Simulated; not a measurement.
Geometry relaxation of N2O

System: N2O, SMILES N#[N+][O-].
Method: RKS PBE-D4/def2-SVPD.

The geometry comes from this level: GFN2-xTB.

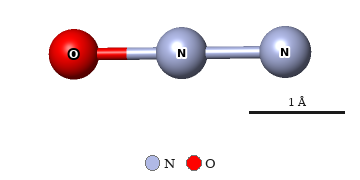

The starting structure (ball-and-stick view, seen at a tilt). Bond lengths as drawn: N–N 1.11 Å and N–O 1.15 Å.

Input file:
```yaml
crystal:
  periodic: [false, false, false]
  atoms:
    - { symbol: "N", position_ang: [0.0, 0.0, -1.12062] }
    - { symbol: "N", position_ang: [0.0, 0.0, -0.01492] }
    - { symbol: O, position_ang: [0.0, 0.0, 1.13554] }
basis:
  gaussian: { orbitals: def2-SVPD }
hamiltonian:
  xc: pbe
  dispersion: d4
relax:
  f_tol: 0.03
  max_steps: 200
```

Hardware: 2 threads of Arm Neoverse N1, 24 GiB of memory available, shared host.

Command:
```bash
dft run input.yaml --threads 2 --pin off --max-ram 5120MiB --backend cpu --events-out ev --progress --plain --runs-dir out
```

Log:
```
The last accepted step is kept in [file] (removed where the run ends without a failure and the disk answers)
Engine: dft, aarch64-unknown-linux-gnu
Functional definition: PBE
  parameter kappa = 0.804
  parameter beta = 0.06672455060314922
  exchange = pbe_x(kappa = kappa, mu = beta*pi^2/3)
  correlation = pbe_c(beta = beta)
535 factors; their error is unknown
mean field evaluation 1: about -5013.7358 eV, gradient 4.0e1 eV
mean field evaluation 2: about -5009.1725 eV, gradient 6.6e1 eV
mean field evaluation 4: about -5016.5621 eV, gradient 5.4e0 eV
mean field evaluation 8: about -5016.6195 eV, gradient 1.7e-1 eV
mean field evaluation 16: about -5016.5919 eV, gradient 1.5e-5 eV
mean field -5016.59188545 eV, -184.3563514220 hartree, gradient 1.5e-5 eV, S^2 0.000000; 0 other end points of the search recorded, 0 dependent functions left out
the calculation of the forces begins
reference -5016.59192213 eV, -184.3563527701 hartree; 11, 11 occupied and 52, 52 virtual orbitals, 535 factors
relax step   1: F+E_penalty+E_count = -5016.61904166 eV  Δ(F+E_penalty+E_count) = +0.000e0 eV  max|allowed force component| = 5.409e0 eV/Å  Δτ_max = 0.0000 Å  (27 SCF iters, accepted)
these checks for a lower state are left out or cut short: starts, cluster_reference, orbital_swaps, neighbouring_geometries, increment
535 factors; their error is unknown
mean field -5016.76942882 eV, -184.3628760206 hartree, gradient 1.9e-5 eV, S^2 0.000000; 0 other end points of the search recorded, 0 dependent functions left out
the calculation of the forces begins
reference -5016.76946542 eV, -184.3628773658 hartree; 11, 11 occupied and 52, 52 virtual orbitals, 535 factors
relax step   2: F+E_penalty+E_count = -5016.79647697 eV  Δ(F+E_penalty+E_count) = -1.774e-1 eV  max|allowed force component| = 7.500e-1 eV/Å  Δτ_max = 0.0380 Å  (29 SCF iters, accepted)
these checks for a lower state are left out or cut short: starts, cluster_reference, orbital_swaps, neighbouring_geometries, increment
535 factors; their error is unknown
mean field evaluation 32: about -5016.7717 eV, gradient 1.1e-5 eV
mean field -5016.77169660 eV, -184.3629593599 hartree, gradient 1.1e-5 eV, S^2 0.000000; 0 other end points of the search recorded, 0 dependent functions left out
the calculation of the forces begins
reference -5016.77173325 eV, -184.3629607068 hartree; 11, 11 occupied and 52, 52 virtual orbitals, 535 factors
relax step   3: F+E_penalty+E_count = -5016.79873682 eV  Δ(F+E_penalty+E_count) = -2.260e-3 eV  max|allowed force component| = 1.371e-1 eV/Å  Δτ_max = 0.0037 Å  (31 SCF iters, accepted)
these checks for a lower state are left out or cut short: starts, cluster_reference, orbital_swaps, neighbouring_geometries, increment
535 factors; their error is unknown
mean field -5016.77176363 eV, -184.3629618232 hartree, gradient 1.1e-5 eV, S^2 0.000000; 0 other end points of the search recorded, 0 dependent functions left out
the calculation of the forces begins
reference -5016.77180028 eV, -184.3629631703 hartree; 11, 11 occupied and 52, 52 virtual orbitals, 535 factors
relax step   4: F+E_penalty+E_count = -5016.79880261 eV  Δ(F+E_penalty+E_count) = -6.579e-5 eV  max|allowed force component| = 3.477e-3 eV/Å  Δτ_max = 0.0007 Å  (32 SCF iters, accepted)
```

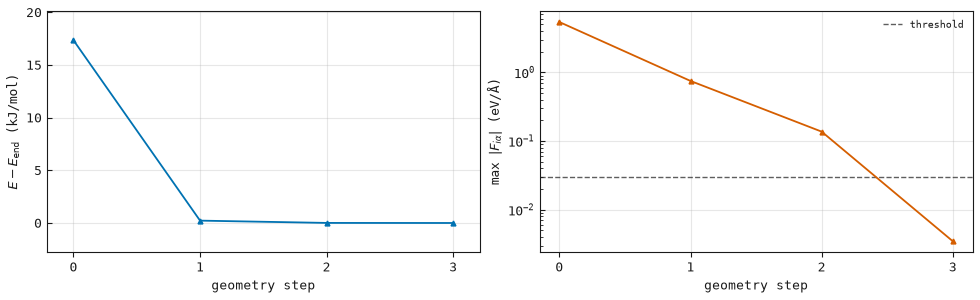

Progress of the relaxation, step by step (the first geometry is step 0 here and step 1 in the log).

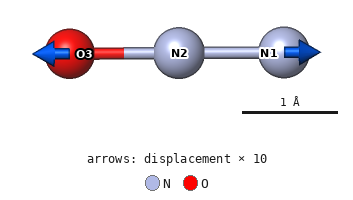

The starting structure with the displacements as blue arrows, magnified 10 times (ball-and-stick view, seen at a tilt). The two geometries are laid on each other by the best rigid fit. Over 3 geometry steps the energy falls by 17.3 kJ/mol. The largest force component goes from 5.4 to 0.0035 eV/Å. The largest move after the best rigid fit is that of O3, 0.040 Å. Largest moves by element: O 0.040 Å, N 0.039 Å. Among the contacts that change: N2–O3 1.150 → 1.191 Å, N1–N2 1.106 → 1.144 Å. (Atoms are counted from 1 in the order of the input.)

```
535 factors; their error is unknown
mean field -5016.77176363 eV, -184.3629618232 hartree, gradient 1.1e-5 eV, S^2 0.000000; 1 other end points of the search recorded, 0 dependent functions left out
the calculation of the forces begins
reference -5016.77180028 eV, -184.3629631703 hartree; 11, 11 occupied and 52, 52 virtual orbitals, 535 factors
Total energy: -5016.79883927 eV, -184.3639568348 hartree
Atom 0 at    -0.000000     0.000000    -1.160047 Å, force    -0.000000     0.000000     0.001795 eV/Å
Atom 1 at     0.000000    -0.000000    -0.015647 Å, force     0.000000    -0.000000    -0.003477 eV/Å
Atom 2 at    -0.000000     0.000000     1.175694 Å, force    -0.000000     0.000000     0.001682 eV/Å
Dipole moment:     0.000000    -0.000000     0.016516 e Å
```

Trajectory as extended XYZ (Å, eV, eV/Å), 4 frames, from step=1 to step=4:
```
3
Properties=species:S:1:pos:R:3:forces:R:3 step=1 energy=-5016.61904
N     0.0000    0.0000   -1.1206    0.0000   0.0000  -5.4093
N     0.0000    0.0000   -0.0149    0.0000   0.0000   1.2891
O     0.0000    0.0000    1.1355    0.0000   0.0000   4.1202
3
Properties=species:S:1:pos:R:3:forces:R:3 step=2 energy=-5016.79648
N     0.0000    0.0000   -1.1587    0.0000   0.0000   0.1446
N     0.0000    0.0000   -0.0127    0.0000   0.0000  -0.7500
O     0.0000    0.0000    1.1713    0.0000   0.0000   0.6054
3
Properties=species:S:1:pos:R:3:forces:R:3 step=3 energy=-5016.79874
N     0.0000    0.0000   -1.1599    0.0000   0.0000   0.0418
N     0.0000    0.0000   -0.0151    0.0000   0.0000  -0.1371
O     0.0000    0.0000    1.1750    0.0000   0.0000   0.0953
3
Properties=species:S:1:pos:R:3:forces:R:3 step=4 energy=-5016.79880
N     0.0000    0.0000   -1.1600    0.0000   0.0000   0.0018
N     0.0000    0.0000   -0.0156    0.0000   0.0000  -0.0035
O     0.0000    0.0000    1.1757    0.0000   0.0000   0.0017
```

Key numbers:

| quantity | value |
| --- | --- |
| outcome | converged |
| total energy | −5016.7988 eV |
| mean-field energy | −5016.7718 eV |
| SCF solution under orbital rotations | stable |
| largest force (length of the vector) at the end | 0.003 eV/Å |
| wall time | 3.5 s (CPU time 6.4 s) |
| peak memory | 0.095 GiB |
